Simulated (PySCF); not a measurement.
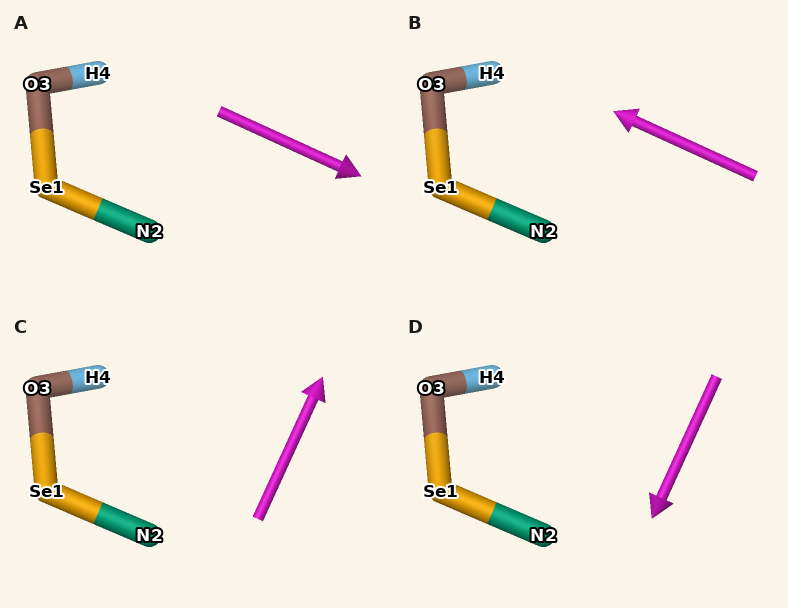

The same molecule four times, each with an arrow. Computed geometry: PBE0/def2-TZVP optimisation. Level of theory: RKS-based PBE0, Se def2-TZVP, N def2-TZVP, O def2-TZVP, H def2-TZVP; non-relativistic; density fitting (PySCF 2.14.0).

### Which arrow points along the dipole moment, from the negative to the positive end?

B. The dipole moment is 1.43 D; it points from the side of N2 to the side of O3 (the outermost atoms at the two ends).

Timing: the PySCF run behind this (4 atoms in its input) needed 31 s of wall time on 4 threads (processor not recorded).
